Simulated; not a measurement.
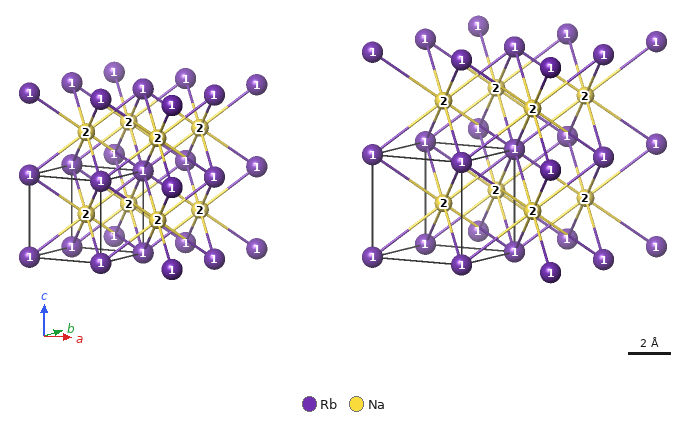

Two geometries of crystalline RbNa (built on the caesium chloride_221 type) (coarse preliminary run), drawn at one scale. One is the start of a relaxation, the other its converged end. Style: ball-and-stick. Shown: the cell of the calculation, repeated 2 × 2 × 2 with one cell outlined, from a free direction.

All numbers below come from an electronic-structure code, DFT PBE, scalar-relativistic, plane waves, PAW. Settings: plane-wave cutoff 420 eV; k-point mesh 4 × 4 × 4; occupations gaussian; smearing width 0.1 eV; no spin polarisation; cell and atoms relaxed; force threshold 0.04 eV/Å; at most 70 steps.

Which one is relaxed?

The right one is the relaxed one. Case: caesium chloride type (Pm-3m, No. 221). No atom moves by more than 0.005 Å relative to the cell. Cell: a = b = c 3.988 → 4.982 Å (+24.9 %). Volume +95.0 %. Near-neighbour distances that change, for instance: Rb1–Na2 3.453 → 4.315 Å. The space group stays Pm-3m (No. 221). The energy falls by 544 meV per atom in 6 accepted moves (8 points after the start). All forces vanish by symmetry, so only the cell relaxes. The pressure goes from 9.39 to 0.06 GPa. The SCF was repeated twice at an unchanged geometry on a basis and grid sized afresh for the cell, which shifted the energy by 30.7 meV per atom at most. The run took 4.6 s on 1 thread of Intel(R) Xeon(R) 6975P-C (Granite Rapids), with other jobs on the host, peak memory 0.37 GiB.

Limits of the set-up: the k-point mesh may be coarse for a cell with partly filled bands.
